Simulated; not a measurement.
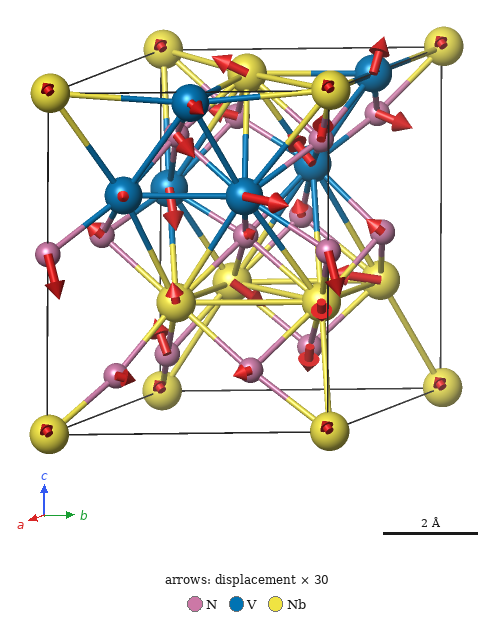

A relaxation of a crystal of NbVN2 (a generated structure, set up in P1) (coarse preliminary run). The starting structure is drawn; red arrows show the displacements (the part carried along by the change of the cell is left out), magnified 30 times.

The picture is a ball-and-stick view of the cell of the calculation, seen slightly off an axis.

Case: elements placed on the rock salt lattice with like neighbours, relaxed further on a centred mesh.

Computed with an electronic-structure code, DFT PBE, scalar-relativistic, plane waves, PAW. Settings: plane-wave cutoff 420 eV; k-point mesh 4 × 4 × 3; occupations gaussian; smearing width 0.1 eV; no spin polarisation; cell and atoms relaxed; force threshold 0.04 eV/Å; at most 25 steps.

Question: What happened in the run?

Answer: The energy falls by 28.4 meV per cell of the calculation in 3 accepted moves (5 points after the start). Largest force component: 0.15 eV/Å at the start, 0.024 eV/Å at the end. The pressure goes from 0.20 to 0.05 GPa. The line search rejected the trial step at point 3 of the run. At 1 point the geometry stayed and the basis and grid were re-selected for the new cell (energy shift of 0.6 meV per cell of the calculation at most each time). A V atom moves most relative to the cell: 0.040 Å along [2 3 0]. By element the largest moves are V 0.040 Å, Nb 0.038 Å, N 0.034 Å. The drawn cell changes at constant volume: a 6.081 → 6.069 Å (−0.2 %), b 6.047 → 6.064 Å (+0.3 %), c 7.409 → 7.422 Å (+0.2 %), β 90.5° → 90.1°, γ 119.7° → 119.9°. Among the contacts that change: Nb–Nb 2.862 → 2.932 Å, V–V 2.744 → 2.692 Å, Nb–Nb 3.187 → 3.135 Å, Nb–V 2.869 → 2.817 Å. Among the angles between lasting bonds that change: Nb–N–Nb 80.3° → 82.9°, Nb–N–Nb 80.1° → 82.5°, V–N–V 84.8° → 82.5°. The space group stays P1 (No. 1).

Run time: the PBE cell relaxation behind this (24 atoms in its input) took 2.7 min of wall time on 4 threads of Arm Neoverse V2, with a peak memory of 1.3 GiB. The command was `dft run input.yaml --threads 4 --pin off --max-ram 9216MiB --backend cpu --events-out ev --progress --plain --runs-dir out`. The host was shared, and the program was a development build.
